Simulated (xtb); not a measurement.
# CH3GaOS (SMILES [OH][GaH][CH]=S) at 3 levels

Aim: a comparison of 3 runs (GFN-FF, GFN2-xTB, GFN1-xTB) of CH3GaOS. 

Program for the calculation: xtb 6.7.1.

5 further runs of the same task are left out: 5 set aside as unsound or not needed.

### Step 1. Starting point

The species is CH3GaOS (7 atoms), meant as a singlet with charge 0. As SMILES, `[OH][GaH][CH]=S`. Geometry: a GFN2-xTB relaxation, a rough one for these elements and not checked as a minimum. This is one conformer, not always the lowest.

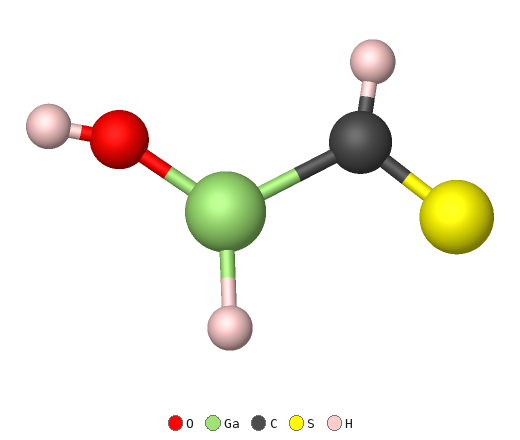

Viewed from a chosen angle; oxygen red, gallium green, carbon dark grey, sulfur yellow, hydrogen pink.

### Step 2. Energy and gradient at GFN-FF (run 1)

The input, .CHRG:

```
0
```

The input, .UHF:

```
0
```

The input, input.xyz:

```xyz
7

O     -1.005620     1.382180    -0.855320
Ga     0.019550     0.612130     0.264000
C      0.394610    -1.367300     0.004920
S      1.363150    -2.012440     1.122280
H     -1.489770     2.108530    -1.233700
H      0.708510     1.280670     1.491610
H      0.009580    -2.003770    -0.793790
```

On the command line:

```console
$ xtb input.xyz --gff --grad --parallel 1 | tee out.txt
```

Output:

```text
* xtb version 6.7.1
[...]
         ::                     SUMMARY                     ::
         :::::::::::::::::::::::::::::::::::::::::::::::::::::
         :: total energy              -0.828715381203 Eh    ::
         :: gradient norm              0.067737441869 Eh/a0 ::
         ::.................................................::
         :: bond energy               -0.811886727610 Eh    ::
         :: angle energy               0.004304365123 Eh    ::
         :: torsion energy             0.000751555542 Eh    ::
         :: repulsion energy           0.044613062090 Eh    ::
         :: electrostat energy        -0.064449750927 Eh    ::
         :: dispersion energy         -0.002808828597 Eh    ::
         :: HB energy                 -0.000000508021 Eh    ::
         :: XB energy                  0.000000000000 Eh    ::
         :: bonded atm energy          0.000761451196 Eh    ::
         :: external energy            0.000000000000 Eh    ::
         :: add. restraining           0.000000000000 Eh    ::
         :: total charge              -0.000000000000 e     ::
[...]
molecular dipole:
                 x           y           z       tot (Debye)
 q only:       -0.042       0.207       0.023       0.539
           -------------------------------------------------
          | TOTAL ENERGY               -0.828715381203 Eh   |
          | GRADIENT NORM               0.067737441869 Eh/α |
           -------------------------------------------------
########################################################################
[WARNING] Runtime exception occurred
-1- gfnff_setup: Could not read topology file.
########################################################################
[...]
```

Standard error:

```text
normal termination of xtb
```

It took 0.014 s on 1 thread of Arm Neoverse V1, shared host.

### Step 3. Energy and forces at GFN2-xTB (run 2)

The input, mol.xyz:

```xyz
7

O     -1.005620     1.382180    -0.855320
Ga     0.019550     0.612130     0.264000
C      0.394610    -1.367300     0.004920
S      1.363150    -2.012440     1.122280
H     -1.489770     2.108530    -1.233700
H      0.708510     1.280670     1.491610
H      0.009580    -2.003770    -0.793790
```

On the command line:

```console
$ xtb mol.xyz --grad --gfn 2 --json -P 1 | tee run.log
```

Output:

```text
* xtb version 6.7.1
[...]
          :  # basis functions                  31          :
[...]
          :  # electrons                        22          :
[...]
          :  Hamiltonian                  GFN2-xTB          :
[...]
          :  net charge                          0          :
          :  unpaired electrons                  0          :
[...]
   *** convergence criteria satisfied after 12 iterations ***
[...]
         ::                     SUMMARY                     ::
         :::::::::::::::::::::::::::::::::::::::::::::::::::::
         :: total energy             -12.151509771142 Eh    ::
         :: gradient norm              0.000575565947 Eh/a0 ::
         :: HOMO-LUMO gap              1.007066575626 eV    ::
         ::.................................................::
         :: SCC energy               -12.231507973931 Eh    ::
         :: -> isotropic ES            0.040483686551 Eh    ::
         :: -> anisotropic ES          0.001239244753 Eh    ::
         :: -> anisotropic XC          0.005107433491 Eh    ::
         :: -> dispersion             -0.003839219957 Eh    ::
         :: repulsion energy           0.079998202790 Eh    ::
         :: add. restraining           0.000000000000 Eh    ::
         :: total charge               0.000000000000 e     ::
         :::::::::::::::::::::::::::::::::::::::::::::::::::::
[...]
        11        2.0000           -0.3687428             -10.0340 (HOMO)
        12                         -0.3317338              -9.0269 (LUMO)
[...]
     #   Z          covCN         q      C6AA      α(0)
     1   8          1.565    -0.448    21.870     6.310
     2  31          2.699     0.148   214.969    32.880
     3   6          2.755    -0.005    28.127     8.685
     4  16          1.159    -0.098   143.342    20.243
     5   1          0.806     0.322     0.659     1.275
     6   1          0.903    -0.001     3.087     2.749
     7   1          0.925     0.082     1.954     2.186
[...]
molecular dipole:
                 x           y           z       tot (Debye)
 q only:       -0.304       0.351      -0.286
   full:       -0.473       0.482      -0.475       2.099
molecular quadrupole (traceless):
[...]
          | TOTAL ENERGY              -12.151509771142 Eh   |
          | GRADIENT NORM               0.000575565947 Eh/α |
          | HOMO-LUMO GAP               1.007066575626 eV   |
           -------------------------------------------------
[...]
```

Standard error:

```text
normal termination of xtb
```

It took 0.026 s on 1 thread of Arm Neoverse V1, shared host.

### Step 4. Energy and forces at GFN1-xTB (run 3)

input.xyz is that of step 2.

On the command line:

```console
$ xtb input.xyz --json --gfn1 --grad > out.txt 2> xtb.err
```

Output:

```text
* xtb version 6.7.1
[...]
[WARNING] Please study the warnings concerning your input carefully
-1- prog_main_parseArguments: The use of '--gfn1' is discouraged, please use '--gfn 1' next time
########################################################################
[...]
          :  # basis functions                  34          :
[...]
          :  # electrons                        22          :
[...]
          :  Hamiltonian                  GFN1-xTB          :
[...]
          :  net charge                          0          :
          :  unpaired electrons                  0          :
[...]
   *** convergence criteria satisfied after 10 iterations ***
[...]
         ::                     SUMMARY                     ::
         :::::::::::::::::::::::::::::::::::::::::::::::::::::
         :: total energy             -13.406007422392 Eh    ::
         :: gradient norm              0.056198070174 Eh/a0 ::
         :: HOMO-LUMO gap              1.638015733743 eV    ::
         ::.................................................::
         :: SCC energy               -13.494763364855 Eh    ::
         :: -> electrostatic           0.054502292293 Eh    ::
         :: repulsion energy           0.090726262339 Eh    ::
         :: dispersion energy         -0.001970319876 Eh    ::
         :: halogen bond corr.         0.000000000000 Eh    ::
         :: add. restraining           0.000000000000 Eh    ::
         :: total charge               0.000000000000 e     ::
         :::::::::::::::::::::::::::::::::::::::::::::::::::::
[...]
        11        2.0000           -0.3726860             -10.1413 (HOMO)
        12                         -0.3124900              -8.5033 (LUMO)
[...]
     #   Z sym  total        # sym  WBO       # sym  WBO       # sym  WBO
 ---------------------------------------------------------------------------
     1   8      2.089 --     2      1.156     5      0.849
     2  31      3.172 --     1      1.156     3      0.877     6      0.860
                             4      0.249
     3   6      3.846 --     4      1.880     7      0.967     2      0.877
     4  16      2.177 --     3      1.880     2      0.249
     5   1      0.876 --     1      0.849
     6   1      0.995 --     2      0.860
     7   1      1.024 --     3      0.967
 ---------------------------------------------------------------------------
[...]
          | TOTAL ENERGY              -13.406007422392 Eh   |
          | GRADIENT NORM               0.056198070174 Eh/α |
          | HOMO-LUMO GAP               1.638015733743 eV   |
           -------------------------------------------------
[...]
```

Standard error:

```text
normal termination of xtb
```

It took 0.022 s on 1 thread of Arm Neoverse V1, shared host.

### Step 5. All runs side by side

| run | level | energy (Eh) | dipole moment (D) | dispersion energy (kJ/mol) | largest force (eV/Å) | wall time |
| --- | --- | --- | --- | --- | --- | --- |
| 1 | GFN-FF | -0.828715 | 0.54 | -7.37 | 2.446 | 0.014 s |
| 2 | GFN2-xTB | -12.151510 | 2.10 | -10.08 | 0.018 | 0.026 s |
| 3 | GFN1-xTB | -13.406007 | 2.70 | -5.17 | 1.953 | 0.022 s |

### Step 6. Results

```
                       quantity         value
            run 3: total energy  -13.40601 Eh
           run 3: dipole moment        2.70 D
             run 3: HOMO energy     -10.14 eV
             run 3: LUMO energy      -8.50 eV
           run 3: HOMO–LUMO gap       1.64 eV
       run 3: dispersion energy  -5.17 kJ/mol
run 3: largest force on an atom    1.953 eV/Å
```

**Reading.** The dipole moment (its size) runs from 0.54 D (GFN-FF) to 2.70 D (GFN1-xTB). Force-field and semi-empirical energies have zeros of their own, so their totals don't compare. All runs together took 0.062 s, the longest 0.026 s.
